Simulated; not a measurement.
**ClFHSi2 (SMILES F[Si](=[SiH])Cl) (doublet): density, localisation and related maps**

Input

```
crystal:
  periodic: [false, false, false]
  atoms:
    - symbol: Cl
      position_ang: [1.010053, 1.535796, -0.819465]
    - symbol: F
      position_ang: [-1.659131, 0.427210, -0.417276]
    - symbol: Si
      position_ang: [-0.275820, -0.058027, -1.093353]
    - symbol: Si
      position_ang: [-0.000182, -2.106160, -2.088415]
    - symbol: H
      position_ang: [1.414922, -1.578729, -2.328625]
basis:
  gaussian:
    orbitals: def2-TZVPD
magnetization:
  spin_polarized: true
  initial_magnetization: 1
hamiltonian:
  xc: pbe0
output: {forces: true, orbitals: {seedname: orbitals}}
```

Command:

```sh
dft run input.yaml --threads 2 --pin off --max-ram 4350MiB --events-out events.jsonl --progress --plain --runs-dir runs
```

Geometry: B3LYP-D3(BJ)/6-311G**.

Theory: isolated molecule in a Gaussian basis; Kohn-Sham density functional theory, functional PBE0.

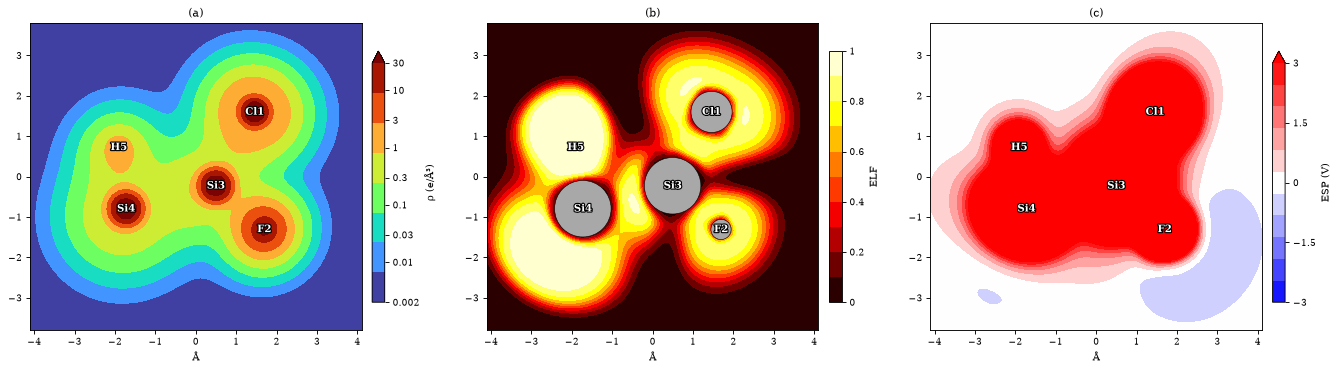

Figure 1. (a) electron density; (b) ELF; (c) molecular electrostatic potential on the molecular plane. Grey discs cover the atomic cores in the ELF map.

Q: Interpret the plot.

A:
- The section cuts through Cl, F, Si and H sites.
- Si–F (1.61 Å): ρ is about 1.1 e/Å³ halfway; the ELF peaks at about 0.85 in the valence shell of F, 0.6 Å from its nucleus, and is about 0.55 at the midpoint.
- Si–Cl (2.07 Å): ρ is about 0.89 e/Å³ halfway; the ELF peaks at about 0.85 between the atoms; a polar covalent bond.
- Si–Si (2.29 Å): ρ at the midpoint is about 0.57 e/Å³; the ELF peaks at about 0.90 between the atoms: a covalent bond.
- Si–H (1.53 Å): the density is about 0.74 e/Å³ at the midpoint; the ELF climbs to about 1 towards the hydrogen, as it does in any bond to H.
- The ELF also peaks beside Si4, F2 and Cl1, away from the bonds: non-bonding electrons, paired or unpaired.
- In this plane, outside the dense part of the molecule, the potential is most negative (−0.6 V) near F2.

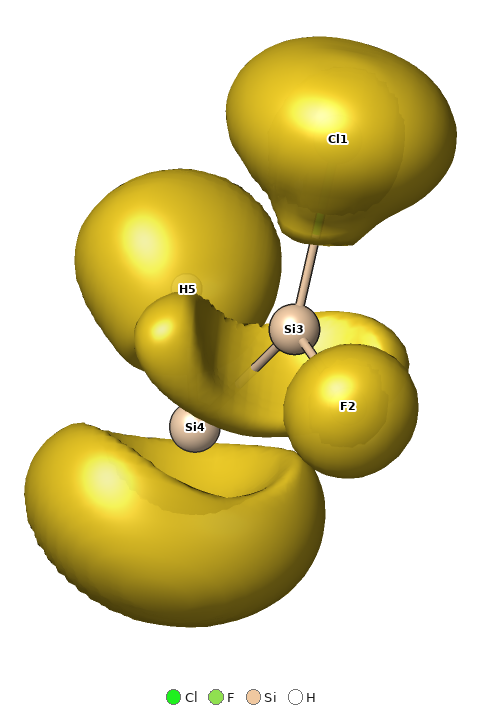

Figure 2. Isosurface of the ELF at 0.8 (yellow), seen at an oblique angle. Core shells and regions of very low density are left out.

Q: Where are the electrons localised?

A: The ELF exceeds this value in one region between bonded Si–Si atoms (shared pairs), one region around a hydrogen nucleus, one region on Cl in which the atom's valence shell and bonds are merged, one lobe on Si, pointing away from the bonds (non-bonding electrons) and one region wrapped around F (its lone pairs, merged into a ring or cap).

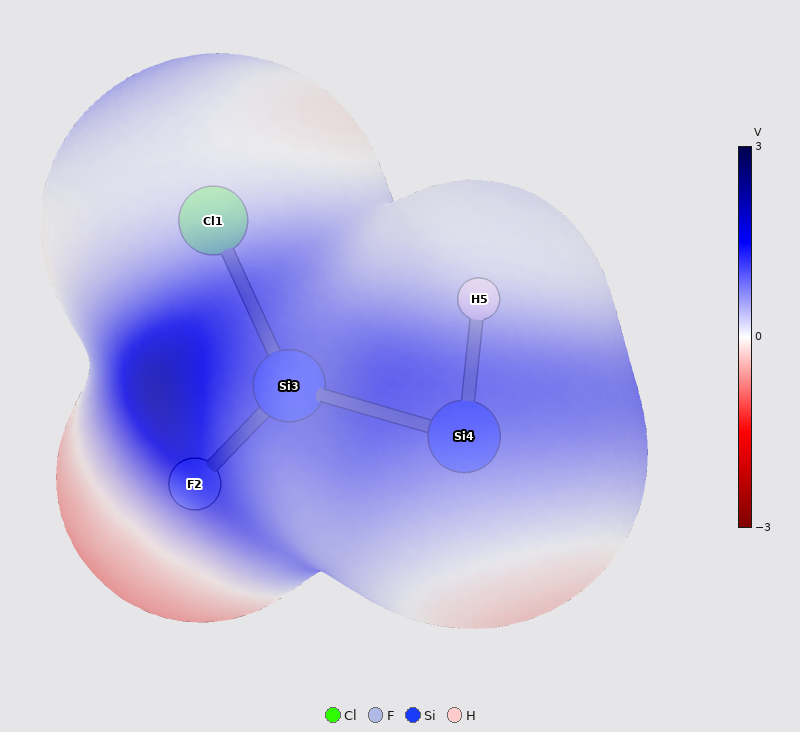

Figure 3. The molecular electrostatic potential painted on the density surface at 0.002 e/bohr³, seen at a tilt; red is negative and blue positive.

Q: Which sites attract a positive test charge, and which a negative one?

A: A positive charge is drawn to the negative regions and a negative charge to the positive ones. The most negative region (about −0.6 V) lies over F2, the most positive (about +2.0 V) over Si3. Cl1 shows a σ-hole: about +0.5 V at the tip opposite its bond, against about 0.0 V on its flanks.

Q: How polar is the molecule by this calculation?

A: Its dipole moment is 0.55 D.

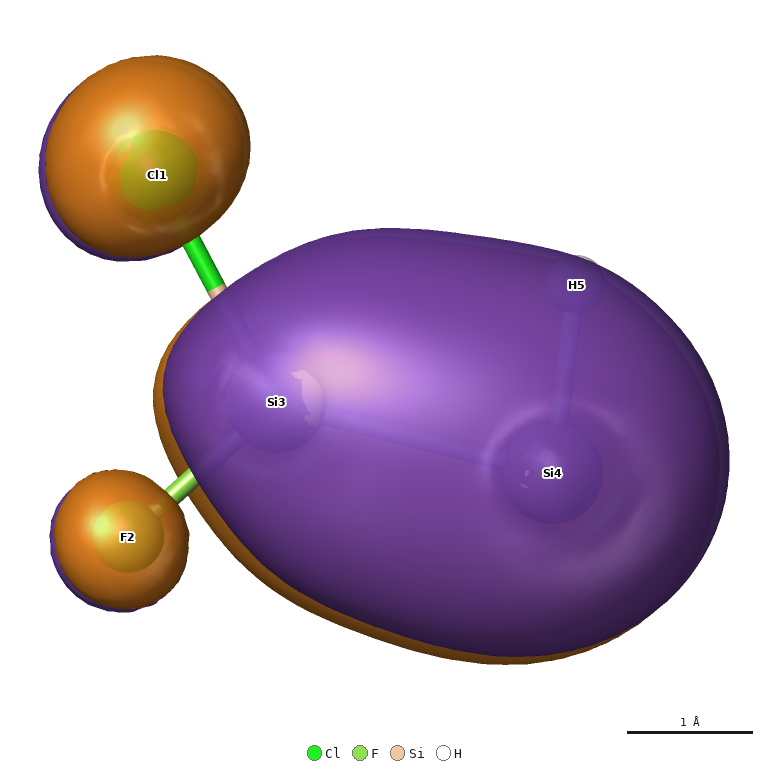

Figure 4. The HOMO (α) at ±0.06 Å⁻³ᐟ² (orange and purple are the two phases), seen across its widest extent.

Q: Where does this orbital lie, and at what energy?

A: It lies mainly on Si4 (about 50 %), Si3 (about 35 %) and Cl1 (about 5 %); it changes sign across the molecular plane (π type); π-bonding across Si3–Si4. Its energy is −6.55 eV.

Cost: the run behind this (5 atoms in its input) took 12 s of wall time on 2 threads of Intel Xeon Platinum 8259CL (Skylake/Cascade Lake). The host was shared with other jobs. The program was a development build.
